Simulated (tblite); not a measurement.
## Geometry relaxation of C10H12O (part 1 of 2)

C10H12O (p-isopropenylanisole), SMILES C=C(C)c1ccc(OC)cc1, computed with GFN2-xTB geometry optimisation, gas phase (tblite 0.8.0).

It belongs to a series of runs on one base structure; here: H on C replaced by isopropenyl.

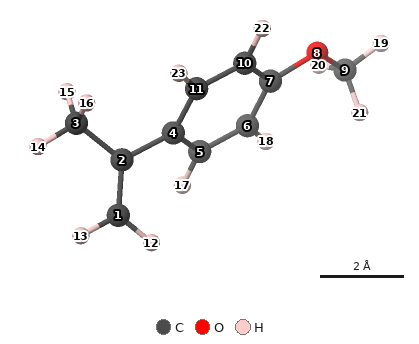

Figure 1. The structure as given in the input (ball-and-stick view, seen at a tilt; atoms are numbered from 1 in the order of the input). Bond lengths as drawn: C–C 1.35 to 1.48 Å, C–H 1.08 to 1.10 Å and C–O 1.37 to 1.43 Å.

Input file:
```
{"job": {"kind": "relax", "xc": "GFN2-xTB", "basis": "xTB"}, "charge": 0, "multiplicity": 1}
C     -3.047000    -0.872100     0.880500
C     -2.405300     0.044500     0.130000
C     -3.125800     1.024600    -0.719700
C     -0.923300     0.117100     0.150500
C     -0.145400    -1.054800     0.062800
C      1.250900    -0.992300     0.053000
C      1.903400     0.241200     0.152800
O      3.261200     0.444400     0.173200
C      4.082200    -0.719900     0.079200
C      1.132800     1.399200     0.258500
C     -0.263800     1.337700     0.250900
H     -2.542400    -1.574600     1.530100
H     -4.145100    -0.921400     0.887900
H     -4.194700     0.778900    -0.809000
H     -2.728100     1.043200    -1.736900
H     -3.070300     2.040900    -0.298000
H     -0.621200    -2.022100    -0.038700
H      1.803700    -1.928600    -0.028900
H      5.120000    -0.384800     0.111600
H      3.923400    -1.238900    -0.864200
H      3.912700    -1.377800     0.935400
H      1.630800     2.367900     0.335700
H     -0.813500     2.275000     0.354700
```

The first line tells a small driver script what to run in tblite; the rest is the geometry in Å.

Hardware: 1 CPU thread, shared host.

Command:
```bash
OMP_NUM_THREADS=1 python <driver script> task.json out
```

The program's output:
```
step      E/eV     max force
  0    -858.72880    1.446
  1    -858.78219    0.759
  2    -858.79844    0.342
  3    -858.80850    0.275
  4    -858.81554    0.193
  5    -858.81797    0.146
  6    -858.82046    0.139
  7    -858.82222    0.130
  8    -858.82346    0.106
  9    -858.82427    0.086
 10    -858.82490    0.075
 11    -858.82535    0.057
 12    -858.82563    0.033
 13    -858.82580    0.027
 14    -858.82595    0.041
 15    -858.82613    0.043
 16    -858.82632    0.027
 17    -858.82650    0.032
 18    -858.82667    0.039
 19    -858.82681    0.034
 20    -858.82693    0.022
 21    -858.82702    0.022
 22    -858.82710    0.020
 23    -858.82716    0.016
 24    -858.82721    0.016
 25    -858.82725    0.014
 26    -858.82730    0.019
 27    -858.82736    0.019
 28    -858.82742    0.023
 29    -858.82750    0.027
 30    -858.82758    0.025
 31    -858.82768    0.020
 32    -858.82781    0.027
 33    -858.82795    0.026
 34    -858.82810    0.028
 35    -858.82825    0.032
 36    -858.82841    0.030
 37    -858.82857    0.031
 38    -858.82873    0.027
 39    -858.82887    0.027
 40    -858.82901    0.025
 41    -858.82916    0.024
 42    -858.82932    0.026
 43    -858.82948    0.031
 44    -858.82963    0.026
 45    -858.82975    0.021
 46    -858.82987    0.025
 47    -858.82997    0.022
 48    -858.83005    0.019
 49    -858.83013    0.020
 50    -858.83024    0.022
 51    -858.83039    0.038
 52    -858.83059    0.048
 53    -858.83080    0.041
 54    -858.83098    0.032
 55    -858.83115    0.031
 56    -858.83137    0.038
 57    -858.83162    0.047
 58    -858.83182    0.034
 59    -858.83194    0.024
 60    -858.83201    0.019
 61    -858.83208    0.019
 62    -858.83216    0.020
 63    -858.83224    0.021
 64    -858.83232    0.019
 65    -858.83241    0.023
 66    -858.83253    0.023
 67    -858.83265    0.026
 68    -858.83276    0.022
 69    -858.83281    0.021
 70    -858.83286    0.018
 71    -858.83292    0.018
 72    -858.83297    0.016
 73    -858.83301    0.012
 74    -858.83304    0.012
 75    -858.83306    0.012
 76    -858.83308    0.011
 77    -858.83311    0.013
 78    -858.83314    0.013
 79    -858.83316    0.011
 80    -858.83319    0.011
 81    -858.83321    0.010
```

Trajectory as extended XYZ (Å, eV, eV/Å), 10 of the 82 frames kept, from step=0 to step=81:
```
23
Properties=species:S:1:pos:R:3:forces:R:3 step=0 energy=-858.72880
C    -3.0470   -0.8721    0.8805   -0.2360   0.6150  -0.5090
C    -2.4053    0.0445    0.1300    0.0490  -1.0720   0.9690
C    -3.1258    1.0246   -0.7197   -0.7130   0.4760  -0.2950
C    -0.9233    0.1171    0.1505    0.0320  -0.5280  -0.0860
C    -0.1454   -1.0548    0.0628    0.3740   0.6750  -0.0510
C     1.2509   -0.9923    0.0530   -0.3170  -0.0770   0.0470
C     1.9034    0.2412    0.1528   -0.0400   0.0900   0.0710
O     3.2612    0.4444    0.1732    0.0230  -0.8040  -0.1310
C     4.0822   -0.7199    0.0792   -0.0570   0.5820   0.1990
C     1.1328    1.3992    0.2585   -0.6510   0.2470  -0.0190
C    -0.2638    1.3377    0.2509    0.7400   0.2600   0.0200
H    -2.5424   -1.5746    1.5301   -0.0050   0.1990  -0.1870
H    -4.1451   -0.9214    0.8879    0.6710   0.0040  -0.0390
H    -4.1947    0.7789   -0.8090    0.3250  -0.0210   0.1730
H    -2.7281    1.0432   -1.7369    0.1560   0.0730   0.1620
H    -3.0703    2.0409   -0.2980    0.1110  -0.3310  -0.1770
H    -0.6212   -2.0221   -0.0387   -0.0120   0.1720   0.0440
H     1.8037   -1.9286   -0.0289   -0.1330   0.3560   0.0250
H     5.1200   -0.3848    0.1116   -0.1050   0.1700   0.0100
H     3.9234   -1.2389   -0.8642   -0.1250  -0.1410  -0.0480
H     3.9127   -1.3778    0.9354   -0.0760  -0.1050  -0.0880
H     1.6308    2.3679    0.3357   -0.1230  -0.4320  -0.0080
H    -0.8135    2.2750    0.3547    0.1130  -0.4060  -0.0840
23
Properties=species:S:1:pos:R:3:forces:R:3 step=9 energy=-858.82427
C    -3.0452   -0.8632    0.8737    0.0340   0.0110  -0.0250
C    -2.3955    0.0366    0.1437    0.0360  -0.0070   0.0250
C    -3.1281    1.0247   -0.7179    0.0390  -0.0140   0.0260
C    -0.9212    0.1140    0.1476    0.0270  -0.0080   0.0130
C    -0.1433   -1.0356    0.0574    0.0140  -0.0210  -0.0010
C     1.2409   -0.9823    0.0570   -0.0050  -0.0130  -0.0030
C     1.8929    0.2415    0.1569   -0.0620  -0.0030   0.0000
O     3.2459    0.4189    0.1667   -0.0760  -0.0410   0.0010
C     4.0697   -0.7171    0.0817   -0.0010  -0.0070  -0.0020
C     1.1218    1.4001    0.2558   -0.0250   0.0230  -0.0050
C    -0.2545    1.3357    0.2452   -0.0110   0.0020  -0.0090
H    -2.5297   -1.5585    1.5138   -0.0010  -0.0010  -0.0040
H    -4.1213   -0.9184    0.8714    0.0190  -0.0260   0.0020
H    -4.1810    0.7605   -0.7825    0.0190   0.0230  -0.0210
H    -2.6994    1.0457   -1.7188   -0.0070  -0.0040   0.0050
H    -3.0510    2.0283   -0.3021    0.0020   0.0070   0.0070
H    -0.6272   -1.9976   -0.0335   -0.0110   0.0150   0.0040
H     1.7990   -1.9023   -0.0258   -0.0150  -0.0050   0.0030
H     5.0903   -0.3395    0.1159    0.0140  -0.0200  -0.0040
H     3.9148   -1.2604   -0.8571    0.0040   0.0210   0.0070
H     3.9075   -1.3994    0.9235    0.0000   0.0220  -0.0020
H     1.6315    2.3466    0.3386    0.0070   0.0230   0.0050
H    -0.8218    2.2488    0.3403   -0.0010   0.0230  -0.0220
23
Properties=species:S:1:pos:R:3:forces:R:3 step=18 energy=-858.82667
C    -3.0347   -0.8705    0.8725   -0.0080   0.0120  -0.0170
C    -2.3904    0.0375    0.1488    0.0060  -0.0110   0.0000
C    -3.1181    1.0272   -0.7134   -0.0030  -0.0010   0.0070
C    -0.9194    0.1171    0.1515    0.0030  -0.0160  -0.0050
C    -0.1487   -1.0367    0.0605    0.0100   0.0030   0.0070
C     1.2343   -0.9856    0.0574    0.0070  -0.0050   0.0030
C     1.8832    0.2394    0.1572   -0.0090   0.0110   0.0010
O     3.2353    0.4165    0.1680   -0.0040  -0.0030   0.0020
C     4.0628   -0.7162    0.0822    0.0130  -0.0030  -0.0010
C     1.1181    1.4023    0.2527   -0.0090   0.0120   0.0040
C    -0.2571    1.3409    0.2406   -0.0090  -0.0050  -0.0090
H    -2.5188   -1.5652    1.5124    0.0170   0.0000  -0.0080
H    -4.1091   -0.9336    0.8666   -0.0320  -0.0210   0.0050
H    -4.1712    0.7674   -0.7845   -0.0060   0.0100  -0.0050
H    -2.6875    1.0467   -1.7137    0.0030   0.0020   0.0160
H    -3.0403    2.0307   -0.2968    0.0010  -0.0020   0.0020
H    -0.6408   -1.9946   -0.0294    0.0100   0.0130   0.0080
H     1.7936   -1.9047   -0.0250   -0.0080  -0.0070   0.0000
H     5.0834   -0.3389    0.1152    0.0140   0.0090   0.0030
H     3.9113   -1.2569   -0.8579   -0.0150  -0.0090   0.0030
H     3.9043   -1.3970    0.9251   -0.0110  -0.0070  -0.0060
H     1.6311    2.3469    0.3376    0.0160   0.0140  -0.0110
H    -0.8260    2.2545    0.3238    0.0120   0.0050  -0.0010
23
Properties=species:S:1:pos:R:3:forces:R:3 step=27 energy=-858.82736
C    -3.0349   -0.8775    0.8679    0.0080   0.0070  -0.0030
C    -2.3926    0.0363    0.1498    0.0070  -0.0020  -0.0020
C    -3.1165    1.0303   -0.7099   -0.0030   0.0030   0.0030
C    -0.9209    0.1187    0.1537   -0.0020  -0.0080  -0.0020
C    -0.1492   -1.0347    0.0657    0.0020   0.0010   0.0070
C     1.2336   -0.9847    0.0610   -0.0030   0.0000   0.0020
C     1.8824    0.2405    0.1584   -0.0060   0.0060  -0.0050
O     3.2342    0.4172    0.1698    0.0020   0.0010   0.0000
C     4.0599   -0.7165    0.0827    0.0080  -0.0060   0.0000
C     1.1177    1.4041    0.2487   -0.0110   0.0070   0.0010
C    -0.2578    1.3431    0.2361   -0.0070  -0.0060  -0.0020
H    -2.5102   -1.5696    1.5035    0.0040  -0.0180   0.0030
H    -4.1092   -0.9520    0.8662   -0.0020   0.0060  -0.0140
H    -4.1707    0.7767   -0.7874    0.0020  -0.0020   0.0040
H    -2.6798    1.0506   -1.7076   -0.0080   0.0130   0.0060
H    -3.0353    2.0316   -0.2888   -0.0030   0.0000  -0.0030
H    -0.6398   -1.9934   -0.0210   -0.0010   0.0070   0.0040
H     1.7897   -1.9056   -0.0227    0.0050   0.0020   0.0080
H     5.0810   -0.3403    0.1153    0.0140   0.0010   0.0010
H     3.9051   -1.2573   -0.8565   -0.0050  -0.0050  -0.0110
H     3.8998   -1.3982    0.9242   -0.0040  -0.0060   0.0100
H     1.6327    2.3486    0.3281    0.0010   0.0040  -0.0080
H    -0.8241    2.2590    0.3143    0.0030  -0.0050  -0.0010
23
Properties=species:S:1:pos:R:3:forces:R:3 step=36 energy=-858.82841
C    -3.0304   -0.8941    0.8507    0.0030   0.0130  -0.0240
C    -2.3905    0.0344    0.1487    0.0040   0.0160   0.0020
C    -3.1177    1.0398   -0.6957   -0.0030   0.0130  -0.0070
C    -0.9195    0.1206    0.1566   -0.0040  -0.0080  -0.0030
C    -0.1465   -1.0330    0.0824    0.0040   0.0050  -0.0020
C     1.2357   -0.9795    0.0764    0.0010  -0.0060   0.0040
C     1.8841    0.2472    0.1574   -0.0080   0.0050  -0.0030
O     3.2370    0.4169    0.1685    0.0000   0.0110  -0.0040
C     4.0555   -0.7228    0.0833    0.0070  -0.0010  -0.0010
C     1.1183    1.4114    0.2322   -0.0150   0.0030  -0.0010
C    -0.2576    1.3467    0.2247   -0.0070  -0.0110  -0.0020
H    -2.5047   -1.5963    1.4746   -0.0090  -0.0040   0.0030
H    -4.1043   -0.9730    0.8410   -0.0080   0.0010   0.0010
H    -4.1712    0.7850   -0.7791    0.0050  -0.0090   0.0130
H    -2.6819    1.0803   -1.6929    0.0040  -0.0130  -0.0030
H    -3.0405    2.0366   -0.2633   -0.0060  -0.0080   0.0280
H    -0.6350   -1.9938    0.0077    0.0040   0.0120  -0.0030
H     1.7954   -1.8986    0.0034   -0.0070  -0.0160   0.0090
H     5.0793   -0.3545    0.1150    0.0140   0.0100  -0.0030
H     3.8957   -1.2643   -0.8545   -0.0010  -0.0020  -0.0210
H     3.8925   -1.4039    0.9246   -0.0100   0.0060   0.0230
H     1.6281    2.3602    0.2925    0.0140  -0.0110   0.0090
H    -0.8267    2.2615    0.2972    0.0170  -0.0050  -0.0150
```

The GFN2-xTB geometry optimisation behind this (23 atoms in its input) took 0.54 s on one thread of Arm Neoverse V2, with a peak memory of 0.18 GiB. The machine was shared, so the time is rough.
